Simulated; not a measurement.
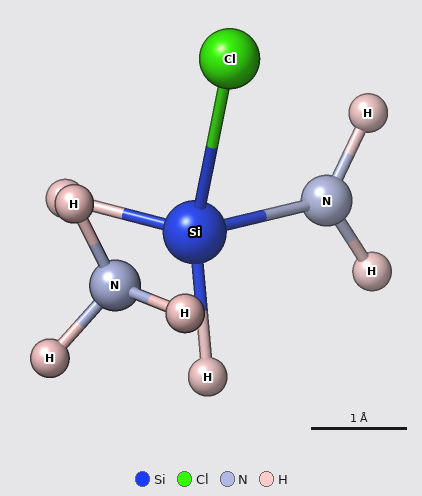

*The structure as given in the input (ball-and-stick view, seen at a tilt).*

Bond lengths as drawn: Cl–Si 2.22 Å, H–N 1.02 to 1.04 Å, H–Si 1.51 to 1.54 Å and N–Si 1.72 Å.

# Molecular dynamics, with input and output: SiN$_{2}$H$_{7}$Cl (part 1 of 3)

System: SiN$_{2}$H$_{7}$Cl.
Method: RKS LDA/def2-SVP.

It belongs to a series of runs on one base structure; here: dynamics from the highest image of the converged band.

What the program printed:
```
Engine: dft, aarch64-unknown-linux-gnu
Functional definition: SPW92
  exchange = slater_x
  correlation = pw_c
1141 factors; their error is unknown
mean field evaluation 1: about -23376.4521 eV, gradient 8.0e1 eV
mean field evaluation 2: about -23328.9469 eV, gradient 1.5e2 eV
mean field evaluation 4: about -23388.9419 eV, gradient 1.6e1 eV
mean field evaluation 8: about -23389.4354 eV, gradient 2.8e-1 eV
mean field evaluation 16: about -23389.3654 eV, gradient 1.5e-4 eV
mean field -23389.36536646 eV, -859.5433233361 hartree, gradient 4.4e-5 eV, S^2 0.000000; 0 other end points of the search recorded, 0 dependent functions left out
the calculation of the forces begins
reference -23389.36540167 eV, -859.5433246303 hartree; 26, 26 occupied and 73, 73 virtual orbitals, 1141 factors
md step     0: t =     0.00 fs  T =   100.0 K  F+E_penalty+E_count = -23389.36536646 eV  E_kin = 0.116334 eV  conserved = -23389.24903246 eV  (27 SCF iters)
these checks for a lower state are left out or cut short: starts, cluster_reference, orbital_swaps, neighbouring_geometries, increment
1141 factors; their error is unknown
mean field -23389.36108486 eV, -859.5431659903 hartree, gradient 2.3e-5 eV, S^2 0.000000; 0 other end points of the search recorded, 0 dependent functions left out
the calculation of the forces begins
reference -23389.36112001 eV, -859.5431672820 hartree; 26, 26 occupied and 73, 73 virtual orbitals, 1141 factors
md step     1: t =     0.50 fs  T =    96.4 K  F+E_penalty+E_count = -23389.36108486 eV  E_kin = 0.112127 eV  conserved = -23389.24895784 eV  (29 SCF iters)
[... from here on the SCF iterations and repeated set-up lines of each step are left out, up to the last step ...]
md step     2: t =     1.00 fs  T =    86.8 K  F+E_penalty+E_count = -23389.34973436 eV  E_kin = 0.101026 eV  conserved = -23389.24870793 eV  (29 SCF iters)
md step     3: t =     1.50 fs  T =    74.7 K  F+E_penalty+E_count = -23389.33526596 eV  E_kin = 0.086884 eV  conserved = -23389.24838200 eV  (29 SCF iters)
md step     4: t =     2.00 fs  T =    64.1 K  F+E_penalty+E_count = -23389.32274747 eV  E_kin = 0.074615 eV  conserved = -23389.24813284 eV  (30 SCF iters)
md step     5: t =     2.50 fs  T =    58.4 K  F+E_penalty+E_count = -23389.31603048 eV  E_kin = 0.067949 eV  conserved = -23389.24808111 eV  (29 SCF iters)
md step     6: t =     3.00 fs  T =    58.2 K  F+E_penalty+E_count = -23389.31593059 eV  E_kin = 0.067693 eV  conserved = -23389.24823803 eV  (30 SCF iters)
md step     7: t =     3.50 fs  T =    61.5 K  F+E_penalty+E_count = -23389.32005183 eV  E_kin = 0.071550 eV  conserved = -23389.24850167 eV  (30 SCF iters)
md step     8: t =     4.00 fs  T =    65.0 K  F+E_penalty+E_count = -23389.32431390 eV  E_kin = 0.075586 eV  conserved = -23389.24872802 eV  (30 SCF iters)
md step     9: t =     4.50 fs  T =    65.6 K  F+E_penalty+E_count = -23389.32514408 eV  E_kin = 0.076328 eV  conserved = -23389.24881566 eV  (30 SCF iters)
md step    10: t =     5.00 fs  T =    62.2 K  F+E_penalty+E_count = -23389.32107080 eV  E_kin = 0.072326 eV  conserved = -23389.24874447 eV  (30 SCF iters)
md step    11: t =     5.50 fs  T =    55.5 K  F+E_penalty+E_count = -23389.31308943 eV  E_kin = 0.064526 eV  conserved = -23389.24856348 eV  (30 SCF iters)
md step    12: t =     6.00 fs  T =    47.8 K  F+E_penalty+E_count = -23389.30394862 eV  E_kin = 0.055596 eV  conserved = -23389.24835256 eV  (29 SCF iters)
md step    13: t =     6.50 fs  T =    41.9 K  F+E_penalty+E_count = -23389.29691328 eV  E_kin = 0.048725 eV  conserved = -23389.24818876 eV  (30 SCF iters)
md step    14: t =     7.00 fs  T =    39.9 K  F+E_penalty+E_count = -23389.29454117 eV  E_kin = 0.046416 eV  conserved = -23389.24812550 eV  (29 SCF iters)
md step    15: t =     7.50 fs  T =    42.7 K  F+E_penalty+E_count = -23389.29782001 eV  E_kin = 0.049636 eV  conserved = -23389.24818358 eV  (30 SCF iters)
md step    16: t =     8.00 fs  T =    49.4 K  F+E_penalty+E_count = -23389.30583002 eV  E_kin = 0.057481 eV  conserved = -23389.24834881 eV  (30 SCF iters)
md step    17: t =     8.50 fs  T =    57.9 K  F+E_penalty+E_count = -23389.31598476 eV  E_kin = 0.067414 eV  conserved = -23389.24857077 eV  (29 SCF iters)
md step    18: t =     9.00 fs  T =    65.4 K  F+E_penalty+E_count = -23389.32483359 eV  E_kin = 0.076060 eV  conserved = -23389.24877359 eV  (28 SCF iters)
md step    19: t =     9.50 fs  T =    69.1 K  F+E_penalty+E_count = -23389.32926992 eV  E_kin = 0.080394 eV  conserved = -23389.24887542 eV  (30 SCF iters)
md step    20: t =    10.00 fs  T =    67.9 K  F+E_penalty+E_count = -23389.32780440 eV  E_kin = 0.078982 eV  conserved = -23389.24882236 eV  (30 SCF iters)
md step    21: t =    10.50 fs  T =    62.5 K  F+E_penalty+E_count = -23389.32136007 eV  E_kin = 0.072734 eV  conserved = -23389.24862578 eV  (30 SCF iters)
md step    22: t =    11.00 fs  T =    55.6 K  F+E_penalty+E_count = -23389.31304997 eV  E_kin = 0.064677 eV  conserved = -23389.24837266 eV  (30 SCF iters)
md step    23: t =    11.50 fs  T =    50.4 K  F+E_penalty+E_count = -23389.30681514 eV  E_kin = 0.058627 eV  conserved = -23389.24818853 eV  (30 SCF iters)
md step    24: t =    12.00 fs  T =    49.3 K  F+E_penalty+E_count = -23389.30550852 eV  E_kin = 0.057343 eV  conserved = -23389.24816535 eV  (30 SCF iters)
md step    25: t =    12.50 fs  T =    52.6 K  F+E_penalty+E_count = -23389.30949665 eV  E_kin = 0.061190 eV  conserved = -23389.24830711 eV  (30 SCF iters)
md step    26: t =    13.00 fs  T =    58.5 K  F+E_penalty+E_count = -23389.31658953 eV  E_kin = 0.068056 eV  conserved = -23389.24853359 eV  (30 SCF iters)
md step    27: t =    13.50 fs  T =    64.1 K  F+E_penalty+E_count = -23389.32324978 eV  E_kin = 0.074515 eV  conserved = -23389.24873472 eV  (30 SCF iters)
md step    28: t =    14.00 fs  T =    66.6 K  F+E_penalty+E_count = -23389.32628236 eV  E_kin = 0.077452 eV  conserved = -23389.24882998 eV  (30 SCF iters)
md step    29: t =    14.50 fs  T =    64.7 K  F+E_penalty+E_count = -23389.32410806 eV  E_kin = 0.075312 eV  conserved = -23389.24879596 eV  (30 SCF iters)
md step    30: t =    15.00 fs  T =    58.9 K  F+E_penalty+E_count = -23389.31716628 eV  E_kin = 0.068505 eV  conserved = -23389.24866112 eV  (29 SCF iters)
md step    31: t =    15.50 fs  T =    50.7 K  F+E_penalty+E_count = -23389.30750534 eV  E_kin = 0.059023 eV  conserved = -23389.24848211 eV  (30 SCF iters)
md step    32: t =    16.00 fs  T =    42.6 K  F+E_penalty+E_count = -23389.29790490 eV  E_kin = 0.049585 eV  conserved = -23389.24831950 eV  (29 SCF iters)
md step    33: t =    16.50 fs  T =    36.7 K  F+E_penalty+E_count = -23389.29090748 eV  E_kin = 0.042684 eV  conserved = -23389.24822336 eV  (29 SCF iters)
md step    34: t =    17.00 fs  T =    34.2 K  F+E_penalty+E_count = -23389.28803056 eV  E_kin = 0.039811 eV  conserved = -23389.24821966 eV  (30 SCF iters)
md step    35: t =    17.50 fs  T =    35.3 K  F+E_penalty+E_count = -23389.28934684 eV  E_kin = 0.041041 eV  conserved = -23389.24830574 eV  (29 SCF iters)
md step    36: t =    18.00 fs  T =    38.7 K  F+E_penalty+E_count = -23389.29352666 eV  E_kin = 0.045077 eV  conserved = -23389.24844938 eV  (29 SCF iters)
md step    37: t =    18.50 fs  T =    42.8 K  F+E_penalty+E_count = -23389.29836028 eV  E_kin = 0.049766 eV  conserved = -23389.24859408 eV  (28 SCF iters)
md step    38: t =    19.00 fs  T =    45.5 K  F+E_penalty+E_count = -23389.30165040 eV  E_kin = 0.052973 eV  conserved = -23389.24867713 eV  (30 SCF iters)
md step    39: t =    19.50 fs  T =    46.0 K  F+E_penalty+E_count = -23389.30217716 eV  E_kin = 0.053518 eV  conserved = -23389.24865868 eV  (30 SCF iters)
md step    40: t =    20.00 fs  T =    44.5 K  F+E_penalty+E_count = -23389.30028762 eV  E_kin = 0.051739 eV  conserved = -23389.24854845 eV  (30 SCF iters)
md step    41: t =    20.50 fs  T =    42.4 K  F+E_penalty+E_count = -23389.29772312 eV  E_kin = 0.049316 eV  conserved = -23389.24840749 eV  (29 SCF iters)
md step    42: t =    21.00 fs  T =    41.6 K  F+E_penalty+E_count = -23389.29667745 eV  E_kin = 0.048362 eV  conserved = -23389.24831533 eV  (30 SCF iters)
md step    43: t =    21.50 fs  T =    43.2 K  F+E_penalty+E_count = -23389.29858672 eV  E_kin = 0.050265 eV  conserved = -23389.24832213 eV  (30 SCF iters)
md step    44: t =    22.00 fs  T =    47.2 K  F+E_penalty+E_count = -23389.30336088 eV  E_kin = 0.054939 eV  conserved = -23389.24842217 eV  (30 SCF iters)
md step    45: t =    22.50 fs  T =    52.3 K  F+E_penalty+E_count = -23389.30945455 eV  E_kin = 0.060889 eV  conserved = -23389.24856557 eV  (30 SCF iters)
md step    46: t =    23.00 fs  T =    56.7 K  F+E_penalty+E_count = -23389.31462095 eV  E_kin = 0.065930 eV  conserved = -23389.24869067 eV  (30 SCF iters)
md step    47: t =    23.50 fs  T =    58.6 K  F+E_penalty+E_count = -23389.31687017 eV  E_kin = 0.068118 eV  conserved = -23389.24875226 eV  (29 SCF iters)
md step    48: t =    24.00 fs  T =    57.1 K  F+E_penalty+E_count = -23389.31519333 eV  E_kin = 0.066461 eV  conserved = -23389.24873225 eV  (29 SCF iters)
md step    49: t =    24.50 fs  T =    52.6 K  F+E_penalty+E_count = -23389.30984804 eV  E_kin = 0.061205 eV  conserved = -23389.24864323 eV  (30 SCF iters)
md step    50: t =    25.00 fs  T =    46.1 K  F+E_penalty+E_count = -23389.30218588 eV  E_kin = 0.053669 eV  conserved = -23389.24851681 eV  (30 SCF iters)
md step    51: t =    25.50 fs  T =    39.3 K  F+E_penalty+E_count = -23389.29415728 eV  E_kin = 0.045763 eV  conserved = -23389.24839390 eV  (30 SCF iters)
md step    52: t =    26.00 fs  T =    33.8 K  F+E_penalty+E_count = -23389.28766726 eV  E_kin = 0.039355 eV  conserved = -23389.24831247 eV  (30 SCF iters)
md step    53: t =    26.50 fs  T =    30.7 K  F+E_penalty+E_count = -23389.28397877 eV  E_kin = 0.035682 eV  conserved = -23389.24829652 eV  (30 SCF iters)
md step    54: t =    27.00 fs  T =    30.1 K  F+E_penalty+E_count = -23389.28334238 eV  E_kin = 0.034995 eV  conserved = -23389.24834708 eV  (30 SCF iters)
md step    55: t =    27.50 fs  T =    31.4 K  F+E_penalty+E_count = -23389.28498833 eV  E_kin = 0.036549 eV  conserved = -23389.24843962 eV  (30 SCF iters)
md step    56: t =    28.00 fs  T =    33.5 K  F+E_penalty+E_count = -23389.28751860 eV  E_kin = 0.038988 eV  conserved = -23389.24853059 eV  (28 SCF iters)
md step    57: t =    28.50 fs  T =    35.2 K  F+E_penalty+E_count = -23389.28958082 eV  E_kin = 0.041004 eV  conserved = -23389.24857659 eV  (29 SCF iters)
md step    58: t =    29.00 fs  T =    36.1 K  F+E_penalty+E_count = -23389.29052298 eV  E_kin = 0.041964 eV  conserved = -23389.24855947 eV  (29 SCF iters)
md step    59: t =    29.50 fs  T =    36.2 K  F+E_penalty+E_count = -23389.29065309 eV  E_kin = 0.042153 eV  conserved = -23389.24850042 eV  (29 SCF iters)
md step    60: t =    30.00 fs  T =    36.5 K  F+E_penalty+E_count = -23389.29090897 eV  E_kin = 0.042463 eV  conserved = -23389.24844647 eV  (29 SCF iters)
md step    61: t =    30.50 fs  T =    37.6 K  F+E_penalty+E_count = -23389.29214915 eV  E_kin = 0.043714 eV  conserved = -23389.24843511 eV  (29 SCF iters)
md step    62: t =    31.00 fs  T =    39.6 K  F+E_penalty+E_count = -23389.29458461 eV  E_kin = 0.046117 eV  conserved = -23389.24846796 eV  (30 SCF iters)
md step    63: t =    31.50 fs  T =    42.3 K  F+E_penalty+E_count = -23389.29773480 eV  E_kin = 0.049217 eV  conserved = -23389.24851734 eV  (30 SCF iters)
md step    64: t =    32.00 fs  T =    44.9 K  F+E_penalty+E_count = -23389.30081943 eV  E_kin = 0.052263 eV  conserved = -23389.24855683 eV  (30 SCF iters)
md step    65: t =    32.50 fs  T =    46.9 K  F+E_penalty+E_count = -23389.30317612 eV  E_kin = 0.054600 eV  conserved = -23389.24857601 eV  (30 SCF iters)
md step    66: t =    33.00 fs  T =    48.0 K  F+E_penalty+E_count = -23389.30444331 eV  E_kin = 0.055865 eV  conserved = -23389.24857788 eV  (29 SCF iters)
md step    67: t =    33.50 fs  T =    48.1 K  F+E_penalty+E_count = -23389.30454171 eV  E_kin = 0.055975 eV  conserved = -23389.24856625 eV  (29 SCF iters)
md step    68: t =    34.00 fs  T =    47.3 K  F+E_penalty+E_count = -23389.30362261 eV  E_kin = 0.055081 eV  conserved = -23389.24854192 eV  (29 SCF iters)
md step    69: t =    34.50 fs  T =    46.0 K  F+E_penalty+E_count = -23389.30204789 eV  E_kin = 0.053541 eV  conserved = -23389.24850664 eV  (30 SCF iters)
md step    70: t =    35.00 fs  T =    44.6 K  F+E_penalty+E_count = -23389.30034729 eV  E_kin = 0.051878 eV  conserved = -23389.24846925 eV  (30 SCF iters)
md step    71: t =    35.50 fs  T =    43.5 K  F+E_penalty+E_count = -23389.29907956 eV  E_kin = 0.050636 eV  conserved = -23389.24844350 eV  (30 SCF iters)
md step    72: t =    36.00 fs  T =    43.1 K  F+E_penalty+E_count = -23389.29861785 eV  E_kin = 0.050175 eV  conserved = -23389.24844253 eV  (30 SCF iters)
md step    73: t =    36.50 fs  T =    43.4 K  F+E_penalty+E_count = -23389.29896103 eV  E_kin = 0.050492 eV  conserved = -23389.24846859 eV  (30 SCF iters)
md step    74: t =    37.00 fs  T =    44.0 K  F+E_penalty+E_count = -23389.29970993 eV  E_kin = 0.051201 eV  conserved = -23389.24850855 eV  (29 SCF iters)
md step    75: t =    37.50 fs  T =    44.5 K  F+E_penalty+E_count = -23389.30027154 eV  E_kin = 0.051732 eV  conserved = -23389.24853906 eV  (28 SCF iters)
md step    76: t =    38.00 fs  T =    44.4 K  F+E_penalty+E_count = -23389.30020929 eV  E_kin = 0.051668 eV  conserved = -23389.24854114 eV  (29 SCF iters)
md step    77: t =    38.50 fs  T =    43.8 K  F+E_penalty+E_count = -23389.29951701 eV  E_kin = 0.051001 eV  conserved = -23389.24851616 eV  (30 SCF iters)
md step    78: t =    39.00 fs  T =    43.1 K  F+E_penalty+E_count = -23389.29858783 eV  E_kin = 0.050100 eV  conserved = -23389.24848797 eV  (29 SCF iters)
md step    79: t =    39.50 fs  T =    42.4 K  F+E_penalty+E_count = -23389.29786043 eV  E_kin = 0.049376 eV  conserved = -23389.24848395 eV  (29 SCF iters)
md step    80: t =    40.00 fs  T =    42.1 K  F+E_penalty+E_count = -23389.29742591 eV  E_kin = 0.048919 eV  conserved = -23389.24850660 eV  (29 SCF iters)
md step    81: t =    40.50 fs  T =    41.6 K  F+E_penalty+E_count = -23389.29697960 eV  E_kin = 0.048449 eV  conserved = -23389.24853073 eV  (29 SCF iters)
md step    82: t =    41.00 fs  T =    41.0 K  F+E_penalty+E_count = -23389.29618859 eV  E_kin = 0.047664 eV  conserved = -23389.24852498 eV  (30 SCF iters)
md step    83: t =    41.50 fs  T =    40.1 K  F+E_penalty+E_count = -23389.29514374 eV  E_kin = 0.046661 eV  conserved = -23389.24848254 eV  (29 SCF iters)
md step    84: t =    42.00 fs  T =    39.6 K  F+E_penalty+E_count = -23389.29446358 eV  E_kin = 0.046037 eV  conserved = -23389.24842690 eV  (30 SCF iters)
md step    85: t =    42.50 fs  T =    40.0 K  F+E_penalty+E_count = -23389.29495806 eV  E_kin = 0.046567 eV  conserved = -23389.24839127 eV  (30 SCF iters)
md step    86: t =    43.00 fs  T =    41.9 K  F+E_penalty+E_count = -23389.29714106 eV  E_kin = 0.048747 eV  conserved = -23389.24839391 eV  (29 SCF iters)
md step    87: t =    43.50 fs  T =    45.1 K  F+E_penalty+E_count = -23389.30094862 eV  E_kin = 0.052517 eV  conserved = -23389.24843123 eV  (29 SCF iters)
md step    88: t =    44.00 fs  T =    49.3 K  F+E_penalty+E_count = -23389.30578593 eV  E_kin = 0.057300 eV  conserved = -23389.24848565 eV  (29 SCF iters)
md step    89: t =    44.50 fs  T =    53.5 K  F+E_penalty+E_count = -23389.31078582 eV  E_kin = 0.062246 eV  conserved = -23389.24853932 eV  (30 SCF iters)
md step    90: t =    45.00 fs  T =    57.2 K  F+E_penalty+E_count = -23389.31508102 eV  E_kin = 0.066499 eV  conserved = -23389.24858218 eV  (30 SCF iters)
md step    91: t =    45.50 fs  T =    59.6 K  F+E_penalty+E_count = -23389.31797539 eV  E_kin = 0.069365 eV  conserved = -23389.24861037 eV  (29 SCF iters)
md step    92: t =    46.00 fs  T =    60.5 K  F+E_penalty+E_count = -23389.31902467 eV  E_kin = 0.070404 eV  conserved = -23389.24862019 eV  (30 SCF iters)
md step    93: t =    46.50 fs  T =    59.7 K  F+E_penalty+E_count = -23389.31810277 eV  E_kin = 0.069497 eV  conserved = -23389.24860571 eV  (30 SCF iters)
md step    94: t =    47.00 fs  T =    57.5 K  F+E_penalty+E_count = -23389.31548823 eV  E_kin = 0.066926 eV  conserved = -23389.24856206 eV  (28 SCF iters)
md step    95: t =    47.50 fs  T =    54.5 K  F+E_penalty+E_count = -23389.31190782 eV  E_kin = 0.063409 eV  conserved = -23389.24849863 eV  (30 SCF iters)
md step    96: t =    48.00 fs  T =    51.5 K  F+E_penalty+E_count = -23389.30837886 eV  E_kin = 0.059937 eV  conserved = -23389.24844174 eV  (30 SCF iters)
md step    97: t =    48.50 fs  T =    49.3 K  F+E_penalty+E_count = -23389.30578794 eV  E_kin = 0.057361 eV  conserved = -23389.24842648 eV  (29 SCF iters)
md step    98: t =    49.00 fs  T =    48.1 K  F+E_penalty+E_count = -23389.30436938 eV  E_kin = 0.055900 eV  conserved = -23389.24846899 eV  (29 SCF iters)
md step    99: t =    49.50 fs  T =    47.2 K  F+E_penalty+E_count = -23389.30348325 eV  E_kin = 0.054938 eV  conserved = -23389.24854566 eV  (30 SCF iters)
md step   100: t =    50.00 fs  T =    45.9 K  F+E_penalty+E_count = -23389.30198667 eV  E_kin = 0.053385 eV  conserved = -23389.24860209 eV  (30 SCF iters)
md step   101: t =    50.50 fs  T =    43.4 K  F+E_penalty+E_count = -23389.29904649 eV  E_kin = 0.050454 eV  conserved = -23389.24859246 eV  (30 SCF iters)
md step   102: t =    51.00 fs  T =    39.8 K  F+E_penalty+E_count = -23389.29482366 eV  E_kin = 0.046311 eV  conserved = -23389.24851296 eV  (30 SCF iters)
md step   103: t =    51.50 fs  T =    36.2 K  F+E_penalty+E_count = -23389.29052644 eV  E_kin = 0.042122 eV  conserved = -23389.24840462 eV  (29 SCF iters)
md step   104: t =    52.00 fs  T =    33.9 K  F+E_penalty+E_count = -23389.28780415 eV  E_kin = 0.039482 eV  conserved = -23389.24832219 eV  (29 SCF iters)
md step   105: t =    52.50 fs  T =    34.1 K  F+E_penalty+E_count = -23389.28791819 eV  E_kin = 0.039617 eV  conserved = -23389.24830156 eV  (30 SCF iters)
md step   106: t =    53.00 fs  T =    36.8 K  F+E_penalty+E_count = -23389.29118102 eV  E_kin = 0.042835 eV  conserved = -23389.24834615 eV  (29 SCF iters)
md step   107: t =    53.50 fs  T =    41.6 K  F+E_penalty+E_count = -23389.29688385 eV  E_kin = 0.048450 eV  conserved = -23389.24843398 eV  (30 SCF iters)
md step   108: t =    54.00 fs  T =    47.4 K  F+E_penalty+E_count = -23389.30362570 eV  E_kin = 0.055093 eV  conserved = -23389.24853249 eV  (30 SCF iters)
md step   109: t =    54.50 fs  T =    52.6 K  F+E_penalty+E_count = -23389.30982211 eV  E_kin = 0.061211 eV  conserved = -23389.24861145 eV  (30 SCF iters)
md step   110: t =    55.00 fs  T =    56.3 K  F+E_penalty+E_count = -23389.31419473 eV  E_kin = 0.065545 eV  conserved = -23389.24864952 eV  (30 SCF iters)
md step   111: t =    55.50 fs  T =    58.0 K  F+E_penalty+E_count = -23389.31612631 eV  E_kin = 0.067491 eV  conserved = -23389.24863533 eV  (30 SCF iters)
md step   112: t =    56.00 fs  T =    57.8 K  F+E_penalty+E_count = -23389.31583406 eV  E_kin = 0.067262 eV  conserved = -23389.24857210 eV  (30 SCF iters)
md step   113: t =    56.50 fs  T =    56.6 K  F+E_penalty+E_count = -23389.31431747 eV  E_kin = 0.065839 eV  conserved = -23389.24847826 eV  (28 SCF iters)
md step   114: t =    57.00 fs  T =    55.6 K  F+E_penalty+E_count = -23389.31305319 eV  E_kin = 0.064665 eV  conserved = -23389.24838819 eV  (30 SCF iters)
md step   115: t =    57.50 fs  T =    56.0 K  F+E_penalty+E_count = -23389.31344557 eV  E_kin = 0.065102 eV  conserved = -23389.24834350 eV  (30 SCF iters)
```

Time and hardware: the LDA/def2-SVP dynamics run behind this (11 atoms in its input) took 3.6 min of wall time on 2 threads of Arm Neoverse V1, with a peak memory of 0.13 GiB. Launch command: `dft run input.yaml --threads 2 --pin off --max-ram 3072MiB --backend cpu --events-out ev --progress --plain --runs-dir out`. The host was shared, so the time is rough. The program was a development build.
